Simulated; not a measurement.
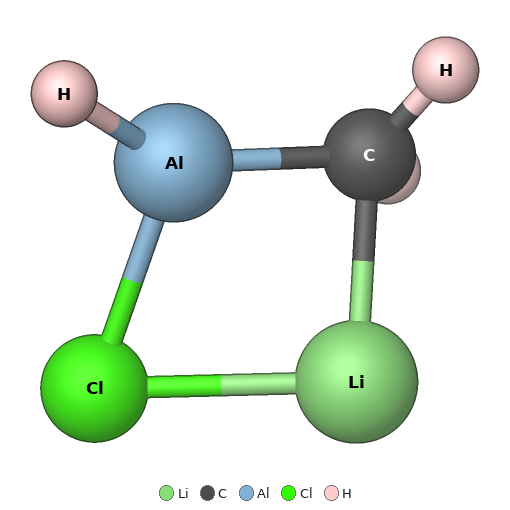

The geometry was computed by an optimisation with PBE0-D4/def2-TZVP. No frequency run is at hand to confirm it as a minimum. Method: RKS PBE0-D4/def2-TZVPP.

Computed properties:

The species is CH₃AlClLi.
- HOMO energy (Kohn–Sham orbital): −5.57 eV
- LUMO energy (Kohn–Sham orbital): −0.96 eV
- HOMO–LUMO gap: 4.61 eV
- dispersion correction: −11.5 kJ/mol

Time and hardware: the PBE0-D4/def2-TZVPP run behind this (7 atoms in its input) needed 2.4 s (wall time) on 2 threads of Arm Neoverse V2. The host was shared, and the program was a development build.
